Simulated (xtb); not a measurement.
# C2H6Cl2Mg2 ((ClMg-mu-Me)2): GFN2-xTB

Aim: the vertical ionisation energy of C2H6Cl2Mg2 ((ClMg-mu-Me)2) at GFN2-xTB, from 2 runs. 

The results are computed with xtb 6.7.1.

6 further runs of the same task are left out: 6 set aside as unsound or not needed.

## (1) The structure to begin with

C2H6Cl2Mg2 has 12 atoms, charge 0, and is taken as a singlet. The shape comes from GFN2-xTB, which is rough for such elements, and wasn't checked as a minimum.

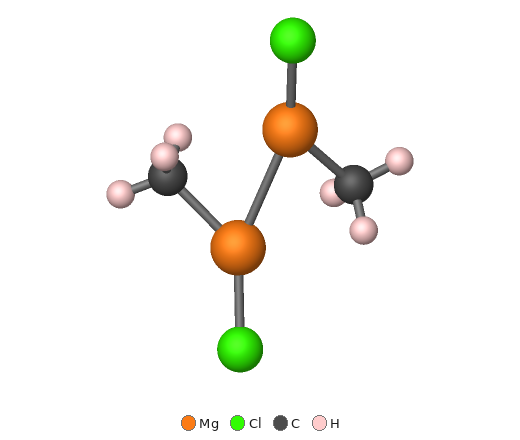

Viewed from a chosen angle; magnesium orange, chlorine green, carbon dark grey, hydrogen pink.

## (2) Energy and gradient at GFN2-xTB

File geom.xyz:

```xyz
12
(ClMg-mu-Me)2
Mg    -0.229890     1.365110     0.422720
Cl    -1.300270     3.188060     0.789040
C     -1.535780    -0.580950    -1.138840
Mg    -0.097330    -1.433790     0.163880
Cl     0.538550    -3.410800     0.701140
C      1.730610     0.635620     0.759850
H     -1.046810     0.080510    -1.860300
H     -2.075710    -1.336050    -1.713250
H     -2.290400    -0.004730    -0.594750
H      2.440350     1.438840     0.966930
H      1.761100    -0.039460     1.620260
H      2.105570     0.097630    -0.116670
```

Launch:

```sh
$ xtb geom.xyz --gfn2 --grad -c 0 --uhf 0 | tee out.txt
```

Standard output:

```text
* xtb version 6.7.1
[...]
          :  # basis functions                  54          :
[...]
          :  # electrons                        32          :
[...]
          :  Hamiltonian                  GFN2-xTB          :
[...]
          :  net charge                          0          :
          :  unpaired electrons                  0          :
[...]
   *** convergence criteria satisfied after 17 iterations ***
[...]
         ::                     SUMMARY                     ::
         :::::::::::::::::::::::::::::::::::::::::::::::::::::
         :: total energy             -17.600473951755 Eh    ::
         :: gradient norm              0.000504203070 Eh/a0 ::
         :: HOMO-LUMO gap              2.368886579098 eV    ::
         ::.................................................::
         :: SCC energy               -17.715862056709 Eh    ::
         :: -> isotropic ES            0.118822616058 Eh    ::
         :: -> anisotropic ES          0.001782200482 Eh    ::
         :: -> anisotropic XC          0.003800063443 Eh    ::
         :: -> dispersion             -0.007625798834 Eh    ::
         :: repulsion energy           0.115388104954 Eh    ::
         :: add. restraining           0.000000000000 Eh    ::
         :: total charge               0.000000000000 e     ::
         :::::::::::::::::::::::::::::::::::::::::::::::::::::
[...]
        16        2.0000           -0.3867999             -10.5254 (HOMO)
        17                         -0.2997450              -8.1565 (LUMO)
[...]
     #   Z          covCN         q      C6AA      α(0)
     1  12          2.690     0.456   105.591    23.958
     2  17          0.732    -0.383   111.309    16.138
     3   6          3.793    -0.246    25.444     7.183
     4  12          2.680     0.456   105.574    23.956
     5  17          0.732    -0.381   111.249    16.133
     6   6          3.784    -0.245    25.450     7.186
     7   1          0.925     0.045     2.377     2.411
     8   1          0.925     0.069     2.101     2.267
     9   1          0.926     0.057     2.230     2.335
    10   1          0.925     0.068     2.106     2.269
    11   1          0.925     0.056     2.249     2.345
    12   1          0.926     0.048     2.347     2.396
[...]
molecular dipole:
                 x           y           z       tot (Debye)
 q only:        0.265       0.087      -0.556
   full:        0.284       0.117      -0.609       1.734
molecular quadrupole (traceless):
[...]
          | TOTAL ENERGY              -17.600473951755 Eh   |
          | GRADIENT NORM               0.000504203070 Eh/α |
          | HOMO-LUMO GAP               2.368886579098 eV   |
           -------------------------------------------------
[...]
```

Standard error:

```text
normal termination of xtb
```

It took 0.047 s on 1 thread of Arm Neoverse N1, shared host.

## (3) The doublet cation

File xcontrol:

```
$chrg 1
$spin 1
$end
```

File in.coord:

```
$coord angs
    -0.2298900     1.3651100     0.4227200  Mg
    -1.3002700     3.1880600     0.7890400  Cl
    -1.5357800    -0.5809500    -1.1388400  C
    -0.0973300    -1.4337900     0.1638800  Mg
     0.5385500    -3.4108000     0.7011400  Cl
     1.7306100     0.6356200     0.7598500  C
    -1.0468100     0.0805100    -1.8603000  H
    -2.0757100    -1.3360500    -1.7132500  H
    -2.2904000    -0.0047300    -0.5947500  H
     2.4403500     1.4388400     0.9669300  H
     1.7611000    -0.0394600     1.6202600  H
     2.1055700     0.0976300    -0.1166700  H
$end
```

Launch:

```sh
$ xtb in.coord --gfn2 --input xcontrol --grad > out.txt 2> xtb.err
```

Standard output:

```text
* xtb version 6.7.1
[...]
          :  # basis functions                  54          :
[...]
          :  # electrons                        31          :
[...]
          :  Hamiltonian                  GFN2-xTB          :
[...]
          :  net charge                          1          :
          :  unpaired electrons                  1          :
[...]
   *** convergence criteria satisfied after 23 iterations ***
[...]
         ::                     SUMMARY                     ::
         :::::::::::::::::::::::::::::::::::::::::::::::::::::
         :: total energy             -17.128552754302 Eh    ::
         :: gradient norm              0.028863603209 Eh/a0 ::
         :: HOMO-LUMO gap              2.464643068091 eV    ::
         ::.................................................::
         :: SCC energy               -17.243940859256 Eh    ::
         :: -> isotropic ES            0.176916717481 Eh    ::
         :: -> anisotropic ES         -0.009280861459 Eh    ::
         :: -> anisotropic XC          0.000424702207 Eh    ::
         :: -> dispersion             -0.006913037752 Eh    ::
         :: repulsion energy           0.115388104954 Eh    ::
         :: add. restraining           0.000000000000 Eh    ::
         :: total charge               1.000000000000 e     ::
         :::::::::::::::::::::::::::::::::::::::::::::::::::::
[...]
        16        1.0972           -0.5571322             -15.1603 (HOMO)
        17                         -0.4665582             -12.6957 (LUMO)
[...]
     #   Z          covCN         q      C6AA      α(0)
     1  12          2.690     0.481   105.020    23.893
     2  17          0.732    -0.128   102.867    15.514
     3   6          3.793    -0.211    24.672     7.073
     4  12          2.680     0.482   105.002    23.891
     5  17          0.732    -0.127   102.843    15.512
     6   6          3.784    -0.210    24.677     7.076
     7   1          0.925     0.105     1.740     2.063
     8   1          0.925     0.136     1.492     1.910
     9   1          0.926     0.115     1.654     2.011
    10   1          0.925     0.136     1.494     1.911
    11   1          0.925     0.114     1.662     2.016
    12   1          0.926     0.107     1.725     2.054
[...]
molecular dipole:
                 x           y           z       tot (Debye)
 q only:        0.001       0.015      -0.038
   full:       -0.053       0.023       0.050       0.194
molecular quadrupole (traceless):
[...]
          | TOTAL ENERGY              -17.128552754302 Eh   |
          | GRADIENT NORM               0.028863603209 Eh/α |
          | HOMO-LUMO GAP               2.464643068091 eV   |
           -------------------------------------------------
[...]
```

Standard error:

```text
normal termination of xtb
```

It took 0.063 s on 1 thread of Arm Neoverse N1, shared host.

## (4) Results

At GFN2-xTB:

| quantity | value |
| --- | --- |
| singlet C2H6Cl2Mg2: total energy | -17.60047 Eh |
| singlet C2H6Cl2Mg2: dipole moment | 1.73 D |
| singlet C2H6Cl2Mg2: HOMO energy | -10.53 eV |
| singlet C2H6Cl2Mg2: LUMO energy | -8.16 eV |
| singlet C2H6Cl2Mg2: HOMO–LUMO gap | 2.37 eV |
| singlet C2H6Cl2Mg2: dispersion energy | -20.02 kJ/mol |
| singlet C2H6Cl2Mg2: largest force on an atom | 0.011 eV/Å |
| singlet C2H6Cl2Mg2: mean polarisability (D4 model) | 108.6 bohr³ |
| doublet cation: total energy | -17.12855 Eh |
| doublet cation: HOMO energy (partly filled) | -15.16 eV |
| doublet cation: LUMO energy | -12.70 eV |
| doublet cation: dispersion energy | -18.15 kJ/mol |
| doublet cation: largest force on an atom | 0.826 eV/Å |
| doublet cation: mean polarisability (D4 model) | 104.9 bohr³ |
| vertical ionisation energy (to the doublet cation) | 12.842 eV |

**Reading.** The vertical ionisation energy comes to 12.84 eV (296 kcal/mol). xTB total energies overstate such differences by several eV unless an empirical shift is taken off; none is applied here. Mulliken charges (doublet cation) run from -0.21 on C3 to +0.48 on Mg4.
